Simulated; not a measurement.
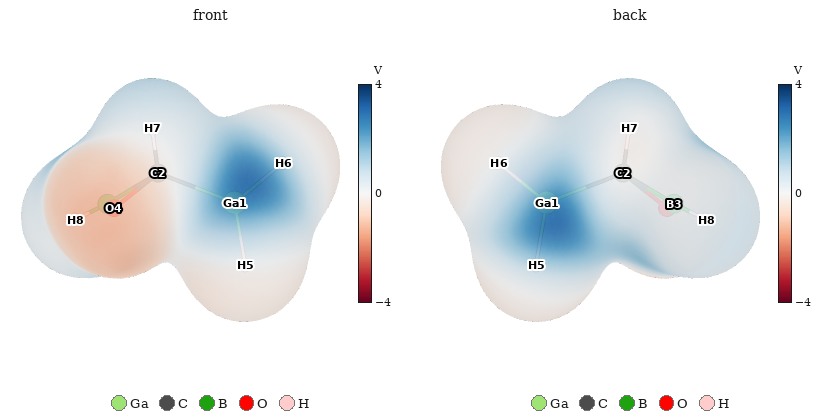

The picture shows: CH4BGaO. The molecular electrostatic potential painted on the density surface at 0.002 e/bohr³, seen from the front and from behind; red is negative and blue positive.

Geometry: PBE0-D4/def2-TZVP.

Level of theory: RKS PBE0-D4/def2-TZVPP.

The calculation's input:

```
crystal:
  periodic: [false, false, false]
  atoms:
    - {symbol: Ga, position_ang: [-0.822735, 1.189067, -0.479800]}
    - {symbol: C, position_ang: [0.503669, 0.048890, 0.386567]}
    - {symbol: B, position_ang: [0.461415, -1.471307, 0.366884]}
    - {symbol: O, position_ang: [1.285884, -0.924521, -0.508635]}
    - {symbol: H, position_ang: [-1.282451, 0.848954, -1.937663]}
    - {symbol: H, position_ang: [-1.433141, 2.379400, 0.338867]}
    - {symbol: H, position_ang: [1.163046, 0.486837, 1.137039]}
    - {symbol: H, position_ang: [0.124303, -2.557330, 0.696741]}
basis:
  gaussian: {orbitals: def2-TZVPP}
hamiltonian: {xc: pbe0, dispersion: d4}
output: {orbitals: {seedname: orbitals}}
```

Command:

```sh
dft run in.yaml --threads 2 --pin off --events-out ev --progress --plain --max-ram 4352MiB
```

**Which sites attract a positive test charge, and which a negative one?**

A positive charge is drawn to the negative regions and a negative charge to the positive ones. The most negative region (about −1.3 V, or −30 kcal/mol for a unit charge) lies over O4, the most positive (about +3.0 V, or +69 kcal/mol for a unit charge) over Ga1. O4 is a likely acceptor of a hydrogen bond.

Cost: the PBE0-D4/def2-TZVPP single point behind this (8 atoms in its input) took 2.7 s of wall time on 2 threads of Intel Xeon Platinum 8488C. The host was shared, and the program was a development build.
